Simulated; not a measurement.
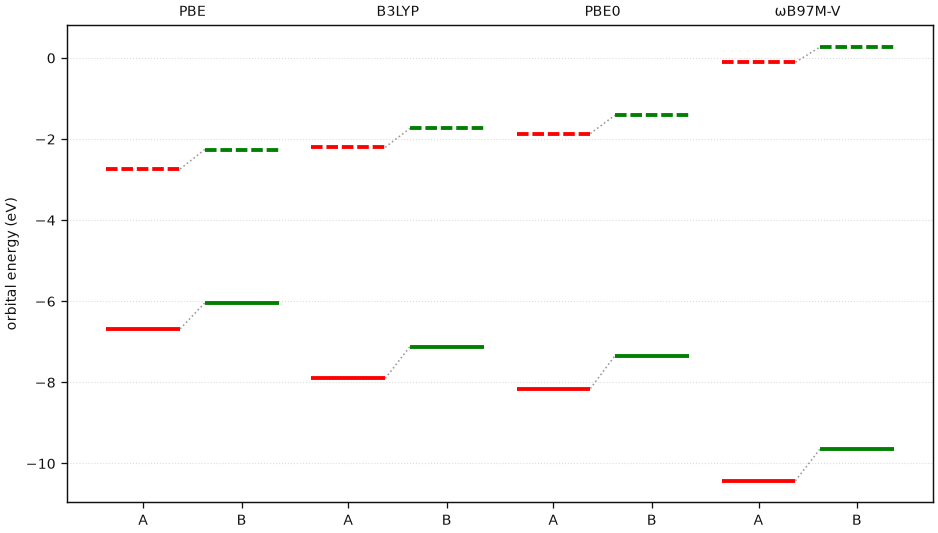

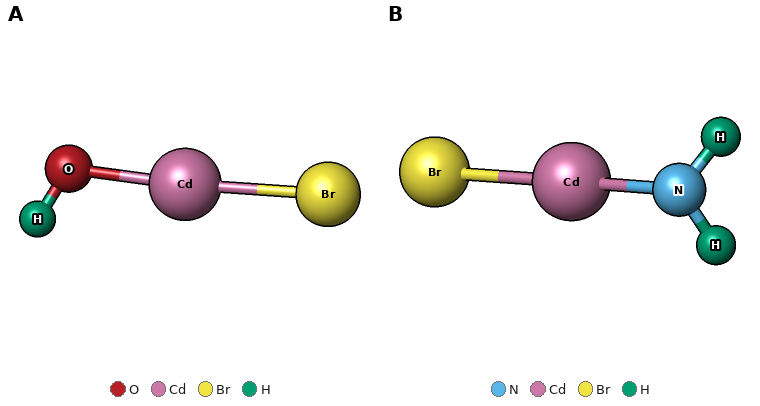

One change: A, CdHOBr (SMILES [OH][Cd][Br]), becomes B, CdNH₂Br (SMILES [NH2][Cd][Br]). OH on Cd is replaced by NH₂. HOMO (solid) and LUMO (dashed) computed in def2-TZVPP at PBE0-D4/def2-TZVP geometries, both minima by their frequencies, gas phase. Empty levels above zero depend strongly on the basis.

Question: What does the change do to HOMO and LUMO?

Answer: PBE: the HOMO rises by 0.64 eV, the LUMO rises by 0.48 eV, and the separation goes from 3.94 to 3.78 eV. B3LYP: the HOMO rises by 0.78 eV, the LUMO rises by 0.47 eV, and the separation goes from 5.70 to 5.38 eV. PBE0: the HOMO rises by 0.81 eV, the LUMO rises by 0.45 eV, and the separation goes from 6.29 to 5.93 eV. ωB97M-V: the HOMO rises by 0.79 eV, the LUMO rises by 0.37 eV, and the separation goes from 10.32 to 9.91 eV.

Question: Do the functionals agree on the effect?

Answer: They agree on the direction for both levels; the HOMO shift lies between 0.64 and 0.81 eV and the LUMO shift between 0.37 and 0.48 eV, while the separations themselves differ by up to 6.4 eV between functionals.

Note: core potentials past krypton.
